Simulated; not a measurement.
Input file:

```
crystal:
  periodic: [false, false, false]
  atoms:
    - {symbol: C, position_ang: [0.300448, -0.275624, 1.517584]}
    - {symbol: Cl, position_ang: [0.386404, -0.314354, -1.684769]}
    - {symbol: Si, position_ang: [-0.779680, -0.597403, 0.023985]}
    - {symbol: Si, position_ang: [-1.666190, -2.751616, -0.082953]}
    - {symbol: H, position_ang: [-0.287828, -0.382291, 2.437941]}
    - {symbol: H, position_ang: [0.707194, 0.742885, 1.480174]}
    - {symbol: H, position_ang: [1.136997, -0.982620, 1.556446]}
    - {symbol: H, position_ang: [-1.885010, 0.401911, -0.039094]}
    - {symbol: H, position_ang: [-2.657307, -3.031614, 1.002223]}
    - {symbol: H, position_ang: [-0.627172, -3.824674, -0.122471]}
basis:
  gaussian:
    orbitals: def2-TZVPD
magnetization:
  spin_polarized: true
  initial_magnetization: 1
hamiltonian:
  xc: {name: PBE0}
output: {forces: true, orbitals: {seedname: orbitals}}
```

Launched as:

```sh
dft run input.yaml --threads 2 --pin off --max-ram 4350MiB --events-out events.jsonl --progress --plain --runs-dir runs
```

Geometry: PBE0-D3(BJ)/pcseg-1.

Method: isolated molecule in a Gaussian basis; Kohn-Sham density functional theory, functional PBE0.

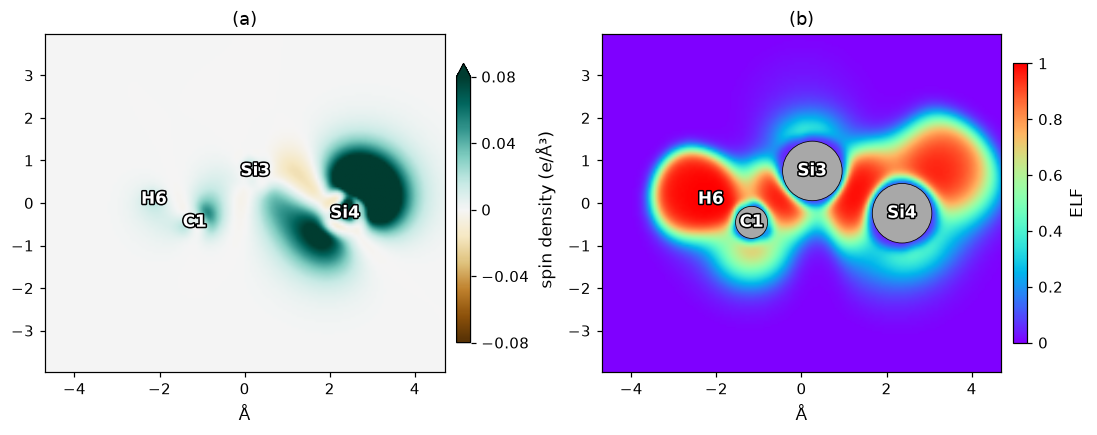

CH6ClSi2 (doublet). (a) spin density (α minus β); (b) ELF on the plane of atoms Si3, C1 and H6. Grey discs cover the atomic cores in the ELF map.

What does the map show?

Answer.
- Atoms in the plane: C, Si and H.
- C–Si (1.87 Å): the ELF peaks at about 0.95 between the atoms; a shared electron pair.
- Si–Si (2.33 Å): the ELF peaks at about 1 between the atoms: a shared electron pair.
- C–H (1.10 Å): the ELF climbs to about 1 towards the hydrogen, as it does in any bond to H; a covalent bond by its length.
- The ELF also peaks beside Si4, away from the bonds: non-bonding electrons, paired or unpaired.
- The unpaired spin (1 electron) lies mostly on Si4 (about 0.8) and Si3 (about 0.1), in electrons by Hirshfeld's partition.

The run behind this (10 atoms in its input) took 9.3 s on 2 threads of Intel Xeon 6975P-C (Granite Rapids). The host was shared with other jobs. The program was a development build.
